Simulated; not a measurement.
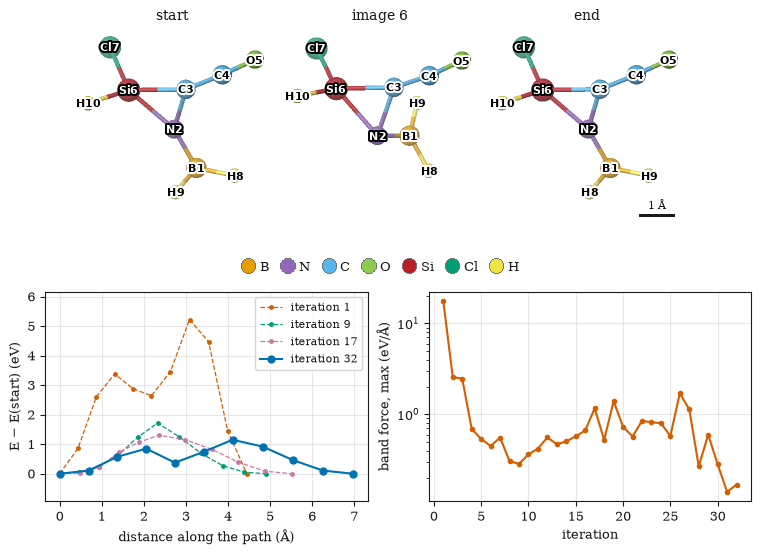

A search for the minimum-energy path of C₂H₃BClNOSi by the nudged elastic band. Images are numbered from 0 (start) to 10 (end). The plot follows the band through its iterations. The picture is a ball-and-stick view, seen at a tilt.

Method: RKS r2SCAN/STO-3G. Run with 9 movable images; climbing image; force threshold 0.03 eV/Å; iteration limit 32; starting path through a guess of the saddle point.

**Judge this run.**

The result isn't final. The band hadn't converged when the run stopped after 32 iterations. The largest component of the band force went from 17 to 0.17 eV/Å. The barrier read from it is provisional, though the highest image hardly moved in the last two iterations. The first iteration put the highest image at 5.22 eV. The two ends have the same energy, and the highest point, image 6, lies 1.15 eV above the start. The profile has 2 maxima (images 3, 6) with a dip at image 4 (+0.37 eV), which on an unconverged band is provisional.

Limits of the set-up: STO-3G is a minimal basis, so the numbers are rough.

Cost: 15 min on 1 thread of Intel(R) Xeon(R) Platinum 8488C (Sapphire Rapids) (shared host), peak memory 0.14 GiB.
